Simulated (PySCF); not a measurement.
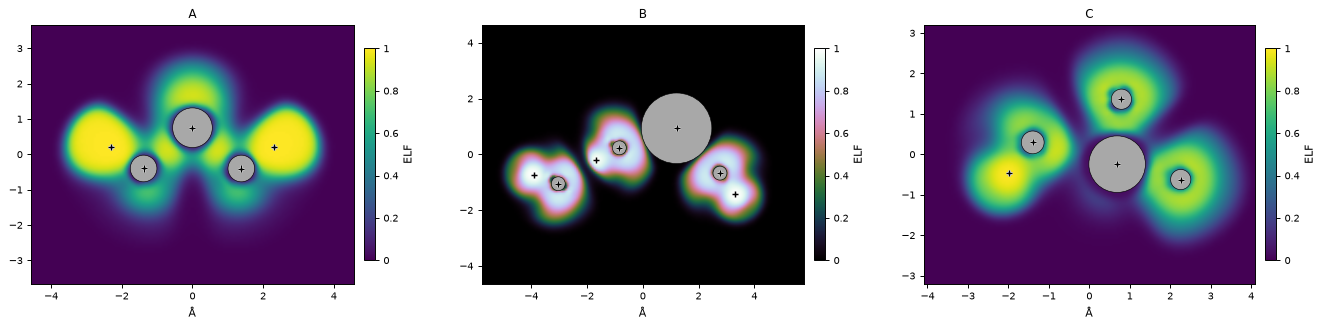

The ELF of 3 systems, each on a plane through atoms (crosses mark nuclei in the plane; grey discs cover the cores).

Computed with PySCF 2.14.0, wB97M-D3(BJ)/def2-SVPD, SCF density, gas phase.

System 1: SiF$_{4}$···H$_{2}$O (SMILES F[Si](F)(F)F.O), the plane of atoms F3, Si2 and F4. Geometry: PBE0-D3(BJ)/def2-SVPD.

```tsv
atom	x (Å)	y (Å)	z (Å)
F	1.5037	-0.0089	-0.8486
Si	0.2262	-0.4271	0.0378
F	-0.4633	1.0238	0.2199
F	-0.9992	-1.2323	-0.6252
F	0.5436	-0.7907	1.5772
O	1.1462	-2.3479	-0.3005
H	2.0811	-2.3642	-0.0679
H	0.7193	-3.0746	0.1664
```

System 2: F$_{4}$H$_{4}$Na···HF (charge +1), the plane of atoms F4, Na1 and F10. Geometry: PBE0-D3(BJ)/def2-SVPD.

```yaml
atoms:
  - { symbol: Na, position_ang: [-0.5137, 1.8661, 1.3510] }
  - { symbol: F, position_ang: [-2.6497, 2.4879, 1.6210] }
  - { symbol: H, position_ang: [-3.4892, 2.7961, 1.8574] }
  - { symbol: F, position_ang: [0.8973, 2.9231, 2.6143] }
  - { symbol: H, position_ang: [1.5568, 3.4591, 3.0247] }
  - { symbol: F, position_ang: [-0.5541, -0.3490, 1.6825] }
  - { symbol: H, position_ang: [-0.4319, -1.2424, 1.8886] }
  - { symbol: F, position_ang: [2.6994, 4.3881, 3.6469] }
  - { symbol: H, position_ang: [2.9055, 4.5594, 4.5340] }
  - { symbol: F, position_ang: [-0.1645, 2.0742, -0.8495] }
  - { symbol: H, position_ang: [0.0282, 2.2834, -1.7296] }
```

System 3: Br$_{2}$···C$_{2}$H$_{6}$S (SMILES BrBr.CSC), the plane of atoms C3, S4 and C5. Geometry: PBE0-D3(BJ)/def2-SVPD.

```xyz
11

Br    1.3119    0.0972    0.0106
Br   -0.8070   -1.0743    0.1814
C     3.6839    1.7489    1.7415
S     3.5651    1.5343   -0.0421
C     2.7941    3.0943   -0.5041
H     4.0498    0.8014    2.1559
H     4.3913    2.5532    1.9839
H     2.6925    1.9645    2.1620
H     3.4724    3.9321   -0.2936
H     1.8447    3.2201    0.0337
H     2.5929    3.0479   -1.5815
```

Question: Which map belongs to which system?

Answer: Panel A is system 3, Br$_{2}$···C$_{2}$H$_{6}$S: the plane holds C, S and H. C–S (1.80 Å): the ELF peaks at about 0.95 between the atoms; a covalent bond. Panel B is system 2, F$_{4}$H$_{4}$Na···HF: the plane holds Na, F and H. F8···H5 (1.60 Å): the ELF dips to about 0.10 between them: by its geometry a hydrogen bond between the two molecules, with no shared pair. Panel C is system 1, SiF$_{4}$···H$_{2}$O: the plane holds Si, F, O and H. Si2···O6 (2.16 Å): the ELF peaks at about 0.90 in the valence shell of O, 0.6 Å from its nucleus, and is about 0.45 at the midpoint.

Timing: 3 timed runs behind this (inputs of 8 to 11 atoms) took 52 to 58 s of wall time each, on one thread of various AMD EPYC and Arm Neoverse processors. The hosts were shared with other jobs, which can slow a run.
